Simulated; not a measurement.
# Simulated STM of Nb(310), part 3 of 3

Wanted: filled- and empty-state images of Nb(310).

Plane-wave DFT, PBEsol, built-in PAW (the session's first sound run).

So far, work function, upper face (eV): step 2 (relaxation, PBEsol) 3.80; step 3 (images and spectra, PBEsol) 3.80; step 4 (another functional: hamiltonian.xc = "lda") 3.99.

## 5. Another functional: hamiltonian.xc = "r2scan"

This step: plane-wave DFT, r2SCAN, built-in PAW; Tersoff-Hamann images, but for the change named below.

The geometry is kept and the functional is r2SCAN; other changes against the main runs: but for the change named below files and cutoff 420 → 500.

input.yaml reads:

```yaml
crystal:
  lattice:
    - [3.3, 0.0, 0.0]
    - [-1.65, 5.21775814, 0.0]
    - [0.0, 0.0, 25.3484130228]
  atoms:
    - { symbol: Nb, position: [0.9, 0.8, 0.3353267123] }
    - { symbol: Nb, position: [0.2, 0.4, 0.3764950342] }
    - { symbol: Nb, position: [0.5, 0.0, 0.4176633561] }
    - { symbol: Nb, position: [0.8017989048, 0.6035176717, 0.454789244] }
    - { symbol: Nb, position: [0.1016427303, 0.2028856727, 0.4968647166] }
    - { symbol: Nb, position: [0.3975427615, 0.7942922094, 0.5386221011] }
    - { symbol: Nb, position: [0.6970311685, 0.3931604408, 0.5785347141] }
    - { symbol: Nb, position: [-0.0111425254, -0.0238343652, 0.6188927139] }
    - { symbol: Nb, position: [0.2931521357, 0.5846288442, 0.6497520319] }
kpoints:
  mp_grid: { grid: [20, 12, 1] }
hamiltonian:
  xc: r2scan
scf:
  occupations: { method: fermi_dirac, width: 0.05 }
  convergence: { dr2_threshold: 1.0e-09 }
  n_extra_bands: 20
efield:
  axis: 3
  dipole_correction: true
  ramp_position: 0.97
  ramp_width: 0.06
output:
  band_densities: [{ e_range: [-0.7, 0] }, { e_range: [0, 0.7] }]
  write_potential: true
  write_density: true
  volumetric_format: npy
```

Launch:

```
$ dft run input.yaml --threads 4 --pin off --max-ram 6144MiB --backend cpu --events-out ev --progress --plain --runs-dir out
```

Numbers of over 12 decimals in the logs are rounded to 6 here.

Output:

```text
[...]
Crystal: 9 atoms, lattice volume = 436.464 Å³
Basis set: ecut = 500 eV, 10945 PW (Γ), exchange–correlation on 100×160×768 points (64 copies of the dense FFT grid, shifted against one another)
Bands: 79, of which v1, the nominal top of the filled ones, is band 59 counted from 1 (58 counted from 0)
Symmetry: 1 space group operations
[...]
k-points: 122 of 240 (time reversal used)
[...]
SCF iter   1: F=—  HF=-41067.436284 eV  |F-HF|=—  |Δ(HF+E_count)|=         —  Δρ=1.10e-2  dr2=7.47e0  dr2_τ=1.90e-1  ethr=1.77e-3  p=-0.023 e·Å  D=-9.70e-3 V/Å  ΔV_dip=0.25 eV  dr2_dipole=4.06e-2  V_vac-E_F(+/−)=4.20/3.95 eV  ⟨swp⟩=8.6  Hψ=44387  notcnv=0  defer=458
[...]
SCF iter  11: F=-41067.200052 eV  HF=-41067.200052 eV  |F-HF|=1.75e-10  |Δ(HF+E_count)|=   4.31e-9  Δρ=2.86e-7  dr2=9.74e-10  dr2_τ=3.86e-11  ethr=1.00e-12  p=-0.017 e·Å  D=-7.05e-3 V/Å  ΔV_dip=0.18 eV  dr2_dipole=1.45e-10  V_vac-E_F(+/−)=3.69/3.51 eV  ⟨swp⟩=13.8  Hψ=40641  notcnv=0
SCF 1 converged in 11 iterations: F = -41067.200052 eV  dr2 = 9.74e-10
[...]
SCF converged after 11 iterations
Free energy (F): -41067.200052 eV
[...]
Internal energy: -41067.103828 eV  (E = F + TS)
E sigma→0 (E₀):  -41067.151940 eV
Entropy (-TS):   -0.096224 eV (-10.692 meV/atom)
Fermi energy:    4.490806 eV
Dipole field:    D = -0.007062 V/Å  (p = -0.017033 e·Å, saw-weighted, corrected)
Work function:   Φ+ = 3.6888 eV   Φ− = 3.5098 eV
[...]
--- Band table (eV; the first three rows and the last of 122) ---
  k-point 0: bands = [... 55 lower, 4.4111, 4.4310, 4.5389, 4.7642, 4.8426, 4.8904, 5.2608, 5.2639, ... 16 higher]
  k-point 1: bands = [... 55 lower, 4.4637, 4.5772, 4.6006, 4.8158, 4.8580, 4.9002, 5.2505, 5.3159, ... 16 higher]
  k-point 2: bands = [... 55 lower, 4.4780, 4.5761, 4.6691, 4.7736, 4.8376, 5.0897, 5.2487, 5.3678, ... 16 higher]
  k-point 121: bands = [... 55 lower, 3.9161, 4.1028, 4.1966, 4.6946, 4.7397, 4.9617, 5.0434, 5.7067, ... 16 higher]
--- Band densities, each state counted as filled ---
  window                                       electrons  max residual (eV)  cut levels
  e_range: [-0.7, 0]                            7.991667             5.6e-6           0
  e_range: [0, 0.7]                             6.750000             4.8e-4           0
```

The job ended after 5.2 min (4 threads of Intel Xeon Platinum 8259CL at 2.50GHz (Skylake/Cascade Lake), shared host; peak memory 5.7 GiB).

Numbers from this step:

```yaml
energy_at_zero_smearing: -41067.1519 eV
work_function_upper_face: 3.689 eV
work_function_lower_face: 3.510 eV
dipole_along_the_normal: -0.01703 e·Å
decay_constant_at_minus_0p7_v: 1.017 Å⁻¹
decay_constant_at_plus_0p7_v: 0.9745 Å⁻¹
step_between_the_vacuum_levels: 0.1790 eV
```

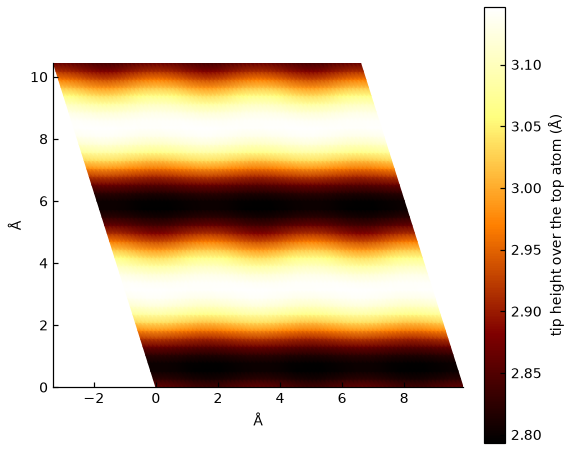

Tip height over the top atom over a1 and a2. Constant current at the density 5.324e-04 e/Å^3, sample bias -0.7 V. The cell is repeated, with its origin at the lower left corner.

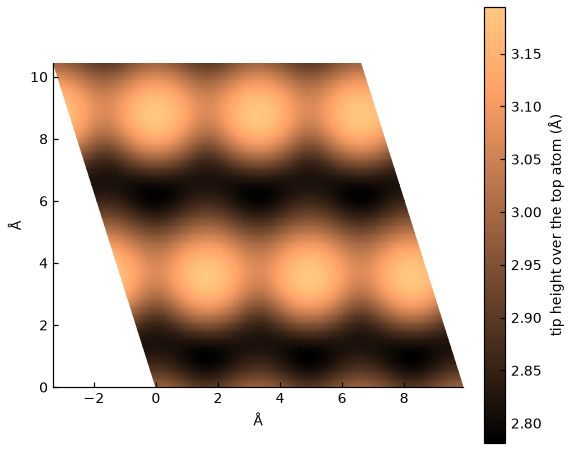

Tip height over the top atom over a1 and a2. Constant current at the density 7.558e-04 e/Å^3, sample bias +0.7 V. The cell is repeated, with its origin at the lower left corner.

The work function comes to 3.69 eV, -0.11 eV from the first level.

## 6. The same run with other settings

This step: plane-wave DFT, PBEsol, built-in PAW; Tersoff-Hamann images.

A run with a changed input: it repeats the earlier run that gave the images with kpoints.mp_grid.grid from [20, 12, 1] to [5, 3, 1]; its output block differs too.

Changes to input.yaml since step 5:

```diff
@@ -16,5 +16,5 @@
 kpoints:
-  mp_grid: { grid: [20, 12, 1] }
+  mp_grid: { grid: [5, 3, 1] }
 hamiltonian:
-  xc: r2scan
+  xc: pbesol
 scf:
```

Output:

```text
[...]
Crystal: 9 atoms, lattice volume = 436.464 Å³
Basis set: ecut = 420 eV, 8569 PW (Γ)
Bands: 79, of which v1, the nominal top of the filled ones, is band 59 counted from 1 (58 counted from 0)
Symmetry: 1 space group operations
[...]
k-points: 8 of 15 (time reversal used)
[...]
SCF iter   1: F=—  HF=-40453.504840 eV  |F-HF|=—  |Δ(HF+E_count)|=         —  Δρ=9.56e-3  dr2=6.50e0  ethr=1.77e-3  p=-0.023 e·Å  D=-9.70e-3 V/Å  ΔV_dip=0.25 eV  dr2_dipole=3.61e-2  V_vac-E_F(+/−)=4.33/4.08 eV  ⟨swp⟩=9.1  Hψ=2901  notcnv=0  defer=13
[...]
SCF iter  12: F=-40453.283287 eV  HF=-40453.283287 eV  |F-HF|=7.28e-11  |Δ(HF+E_count)|=   1.04e-9  Δρ=1.48e-7  dr2=3.92e-10  ethr=1.00e-12  p=-0.017 e·Å  D=-7.24e-3 V/Å  ΔV_dip=0.18 eV  dr2_dipole=2.47e-11  V_vac-E_F(+/−)=3.86/3.67 eV  ⟨swp⟩=12.8  Hψ=2076  notcnv=0
SCF 1 converged in 12 iterations: F = -40453.283287 eV  dr2 = 3.92e-10
[...]
SCF converged after 12 iterations
Free energy (F): -40453.283287 eV
[...]
Internal energy: -40453.183868 eV  (E = F + TS)
E sigma→0 (E₀):  -40453.233577 eV
Entropy (-TS):   -0.099418 eV (-11.046 meV/atom)
Fermi energy:    4.345101 eV
Dipole field:    D = -0.007249 V/Å  (p = -0.017486 e·Å, saw-weighted, corrected)
Work function:   Φ+ = 3.8579 eV   Φ− = 3.6742 eV
[...]
--- Band table (eV; the first three rows and the last of 8) ---
  k-point 0: bands = [... 55 lower, 4.2668, 4.2736, 4.3636, 4.5688, 4.6518, 4.7052, 5.0611, 5.0669, ... 16 higher]
  k-point 1: bands = [... 55 lower, 4.1856, 4.2147, 4.3388, 4.4370, 4.5880, 4.9295, 5.0892, 5.2954, ... 16 higher]
  k-point 2: bands = [... 55 lower, 3.7329, 3.9643, 4.0388, 4.2351, 4.4692, 4.6214, 4.7671, 5.1255, ... 16 higher]
  k-point 7: bands = [... 55 lower, 3.8593, 3.9791, 4.2010, 4.2867, 4.4284, 4.6182, 4.8234, 5.1756, ... 16 higher]
--- Band densities, each state counted as filled ---
  window                                       electrons  max residual (eV)  cut levels
  e_range: [-0.7, 0]                            8.533333             5.3e-6           0
  e_range: [0, 0.7]                             6.400000             4.9e-5           0
```

The job ended after 14 s (4 threads; peak memory 1.1 GiB; 50 s of CPU time).

| quantity | this run | earlier run | difference |
| --- | --- | --- | --- |
| work function, upper face (eV) | 3.858 | 3.799 | 0.059 |
| work function, lower face (eV) | 3.674 | 3.640 | 0.035 |
| dipole along the normal (e·Å) | -0.01749 | -0.01513 | -0.0024 |
| decay constant at -0.7 V (Å⁻¹) | 0.9995 | 1.018 | -0.019 |
| corrugation at -0.7 V, setpoint from 3 Å (Å) | 0.4842 | 0.4069 | 0.077 |
| decay constant at +0.7 V (Å⁻¹) | 1.029 | 0.9700 | 0.059 |
| corrugation at +0.7 V, setpoint from 3 Å (Å) | 0.2821 | 0.4492 | -0.17 |

What moves beyond 0.01 in its unit (for the dipole 0.5 % and 5e-5 e·Å, for corrugations under 0.1 Å a tenth of their size): dipole along the normal (-0.00235 e·Å), corrugation at +0.7 V, setpoint from 3 Å (-0.167 Å), corrugation at -0.7 V, setpoint from 3 Å (+0.0773 Å), work function, upper face (+0.0593 eV) and decay constant at +0.7 V (+0.0589 Å⁻¹), among others.

The change shows in the results, which are not taken further.

## 7. The same run with other settings: crystal.symmetry = {"detect": false}

Another changed input: it repeats the earlier run that gave the images with crystal.symmetry to detect: false; its output block differs too.

Changes to input.yaml since step 6:

```diff
@@ -15,4 +15,5 @@
     - { symbol: Nb, position: [0.2931521357, 0.5846288442, 0.6497520319] }
+  symmetry: { detect: false }
 kpoints:
-  mp_grid: { grid: [5, 3, 1] }
+  mp_grid: { grid: [20, 12, 1] }
 hamiltonian:
```

Output:

```text
[...]
Crystal: 9 atoms, lattice volume = 436.464 Å³
Basis set: ecut = 420 eV, 8569 PW (Γ)
Bands: 79, of which v1, the nominal top of the filled ones, is band 59 counted from 1 (58 counted from 0)
Symmetry: 1 space group operations
k-points: 122 of 240 (time reversal used)
[...]
SCF iter   1: F=—  HF=-40453.498734 eV  |F-HF|=—  |Δ(HF+E_count)|=         —  Δρ=9.75e-3  dr2=6.93e0  ethr=1.77e-3  p=-0.023 e·Å  D=-9.70e-3 V/Å  ΔV_dip=0.25 eV  dr2_dipole=3.47e-2  V_vac-E_F(+/−)=4.34/4.09 eV  ⟨swp⟩=8.6  Hψ=43597  notcnv=0  defer=351
[...]
SCF iter  11: F=-40453.274809 eV  HF=-40453.274809 eV  |F-HF|=8.73e-11  |Δ(HF+E_count)|=   1.06e-9  Δρ=1.81e-7  dr2=4.29e-10  ethr=1.00e-12  p=-0.015 e·Å  D=-6.28e-3 V/Å  ΔV_dip=0.16 eV  dr2_dipole=1.54e-11  V_vac-E_F(+/−)=3.80/3.64 eV  ⟨swp⟩=13.7  Hψ=37401  notcnv=0
SCF 1 converged in 11 iterations: F = -40453.274809 eV  dr2 = 4.29e-10
[...]
SCF converged after 11 iterations
Free energy (F): -40453.274809 eV
[...]
Internal energy: -40453.171411 eV  (E = F + TS)
E sigma→0 (E₀):  -40453.223110 eV
Entropy (-TS):   -0.103398 eV (-11.489 meV/atom)
Fermi energy:    4.370684 eV
Dipole field:    D = -0.006274 V/Å  (p = -0.015133 e·Å, saw-weighted, corrected)
Work function:   Φ+ = 3.7986 eV   Φ− = 3.6396 eV
[...]
--- Band table (eV; the first three rows and the last of 122) ---
  k-point 0: bands = [... 55 lower, 4.2933, 4.2939, 4.3842, 4.5868, 4.6772, 4.7235, 5.0832, 5.0858, ... 16 higher]
  k-point 1: bands = [... 55 lower, 4.3244, 4.4228, 4.4516, 4.6566, 4.6927, 4.7186, 5.0713, 5.1404, ... 16 higher]
  k-point 2: bands = [... 55 lower, 4.3392, 4.4274, 4.5095, 4.6163, 4.6772, 4.9165, 5.0851, 5.1773, ... 16 higher]
  k-point 121: bands = [... 55 lower, 3.8774, 4.0385, 4.1150, 4.5479, 4.6316, 4.8442, 4.9147, 5.5319, ... 16 higher]
--- Band densities, each state counted as filled ---
  window                                       electrons  max residual (eV)  cut levels
  e_range: [-0.7, 0]                            8.366667             4.4e-6           0
  e_range: [0, 0.7]                             7.008333             5.0e-4           0
```

Run time: 3 min. Hardware: 4 threads; peak memory 4.1 GiB.

This step gave:

| Property | Result |
| --- | --- |
| energy at zero smearing | -40453.2231 eV |
| work function, upper face | 3.799 eV |
| work function, lower face | 3.640 eV |
| dipole along the normal | -0.01513 e·Å |
| decay constant at -0.7 V | 1.018 Å⁻¹ |
| decay constant at +0.7 V | 0.9700 Å⁻¹ |
| step between the vacuum levels | 0.1590 eV |

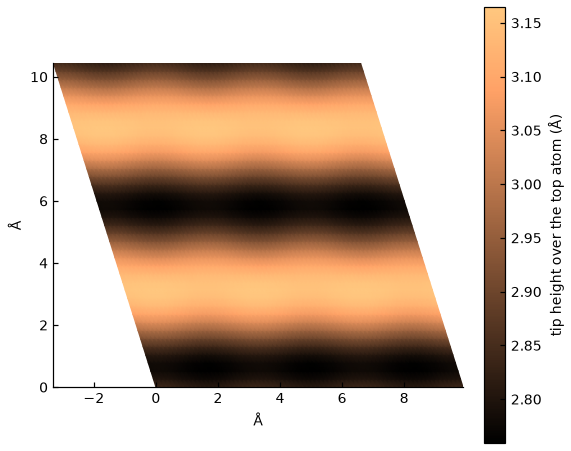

Tip height over the top atom over a1 and a2. Constant current at the density 4.916e-04 e/Å^3, sample bias -0.7 V. The cell is repeated, with its origin at the lower left corner.

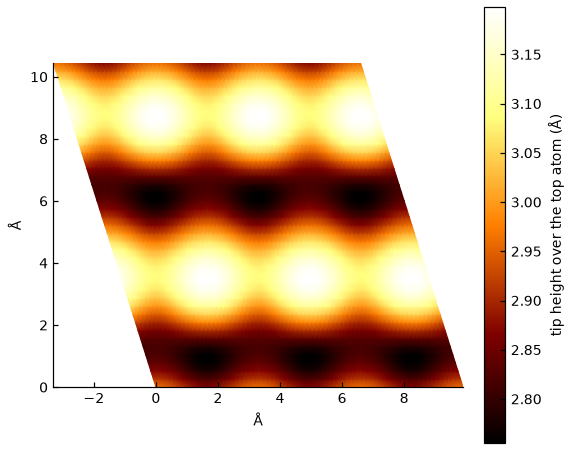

Tip height over the top atom over a1 and a2. Constant current at the density 7.157e-04 e/Å^3, sample bias +0.7 V. The cell is repeated, with its origin at the lower left corner.

| quantity | this run | earlier run | difference |
| --- | --- | --- | --- |
| work function, upper face (eV) | 3.799 | 3.799 | 2.5e-11 |
| work function, lower face (eV) | 3.640 | 3.640 | -6.5e-12 |
| dipole along the normal (e·Å) | -0.01513 | -0.01513 | -3.0e-12 |
| decay constant at -0.7 V (Å⁻¹) | 1.018 | 1.018 | 3.3e-10 |
| corrugation at -0.7 V, setpoint from 3 Å (Å) | 0.4069 | 0.4069 | -9.4e-10 |
| decay constant at +0.7 V (Å⁻¹) | 0.9700 | 0.9700 | -3.1e-6 |
| corrugation at +0.7 V, setpoint from 3 Å (Å) | 0.4492 | 0.4492 | 7.6e-7 |

Nothing in the table moves by 0.01 in its unit (for the dipole 0.5 % and 5e-5 e·Å).

## 8. Summary of results

```json
{"work function": "3.80 eV", "filled states, sample bias -0.2 V, setpoint the mean density at 3 Å": "corrugation 0.48 Å, highest over Nb", "filled states, sample bias -0.2 V, setpoint the mean density at 5 Å": "corrugation 0.19 Å, highest 1.5 Å off the nearest upper atom (Nb)", "filled states, sample bias -0.7 V, setpoint the mean density at 3 Å": "corrugation 0.41 Å, highest over Nb", "filled states, sample bias -0.7 V, setpoint the mean density at 5 Å": "corrugation 0.17 Å, highest 1.1 Å off the nearest upper atom (Nb)", "filled states, sample bias -1.5 V, setpoint the mean density at 3 Å": "corrugation 0.34 Å, highest 1.7 Å off the nearest upper atom (Nb)", "filled states, sample bias -1.5 V, setpoint the mean density at 5 Å": "corrugation 0.14 Å, highest 1.2 Å off the nearest upper atom (Nb)", "empty states, sample bias +0.2 V, setpoint the mean density at 3 Å": "corrugation 0.43 Å, highest 1.7 Å off the nearest upper atom (Nb)", "empty states, sample bias +0.2 V, setpoint the mean density at 5 Å": "corrugation 0.17 Å, highest 1.2 Å off the nearest upper atom (Nb)", "empty states, sample bias +0.7 V, setpoint the mean density at 3 Å": "corrugation 0.45 Å, highest 1.7 Å off the nearest upper atom (Nb)", "empty states, sample bias +0.7 V, setpoint the mean density at 5 Å": "corrugation 0.16 Å, highest 1.7 Å off the nearest upper atom (Nb)", "empty states, sample bias +1.5 V, setpoint the mean density at 3 Å": "corrugation 0.64 Å, highest over Nb", "empty states, sample bias +1.5 V, setpoint the mean density at 5 Å": "corrugation 0.31 Å, highest over Nb"}
```

In words: The bright spots lie over Nb or, by bias and height, over a site between the upper atoms or, by bias and height, over a point to the side of Nb in the filled states and over a site between the upper atoms or, by bias and height, over Nb in the empty states, with corrugations from 0.14 to 0.64 Å. Between 3 and 5 Å the density falls as exp(−2κz) with κ from 0.88 to 1.06 Å⁻¹, so the current drops by a factor of 5.8 to 8.3 per ångström. On this stepped face the corrugation is mostly the profile of the step. The Tersoff-Hamann model takes an s-wave tip and leaves out forces between tip and sample. The in-plane cell was held at the value typed in, not relaxed. Spin-orbit coupling is left out.

[Logs are printed without paths, hosts, clocks, repeated set-up lines and the standing remarks that a program may print on its own settings, such as how far it seeks lower states.]

[Hosts, paths, dates, database ids (printed as entryN), source tags and the programs' standing remarks are cut or masked in the printed files.]
